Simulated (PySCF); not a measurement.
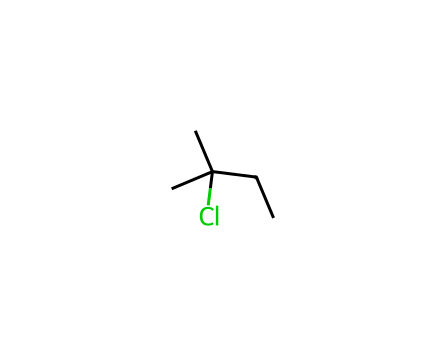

Structural formula above. The computed structure is the end point of a PBE0-D3(BJ)/def2-SVP optimisation. No frequency run is at hand to confirm it as a minimum.

Describe the 3D structure.

It has 17 atoms: 5 carbon, 11 hydrogen and 1 chlorine (C5H11Cl). As SMILES it reads `CCC(C)(C)Cl`. It has no ring. Among its groups: C–Cl bond. Coordination: 5 C tetrahedral.

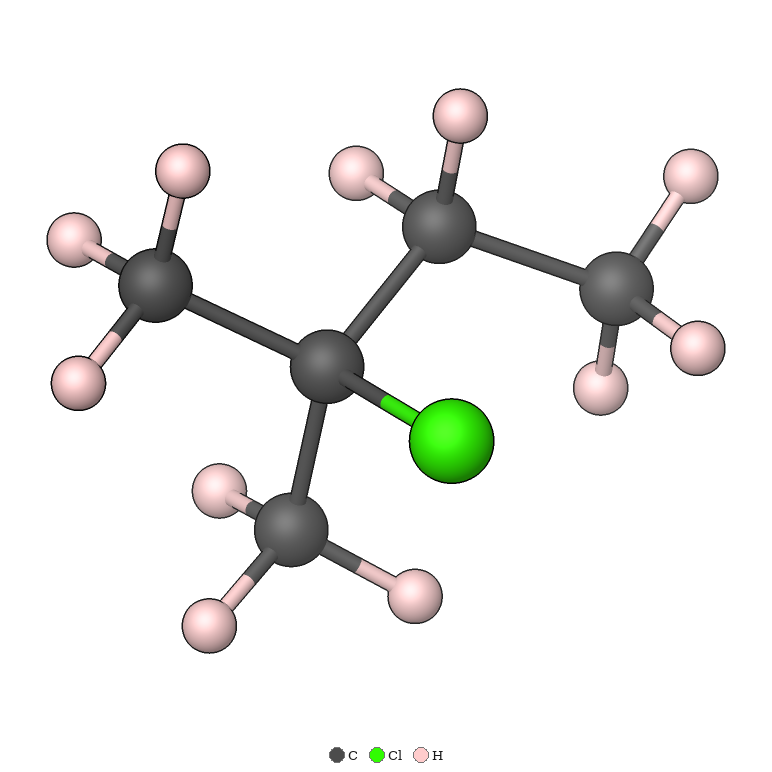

The PBE0-D3(BJ)/def2-SVP geometry optimisation behind this (17 atoms in its input) took 67 s of wall time on one thread (processor not recorded).
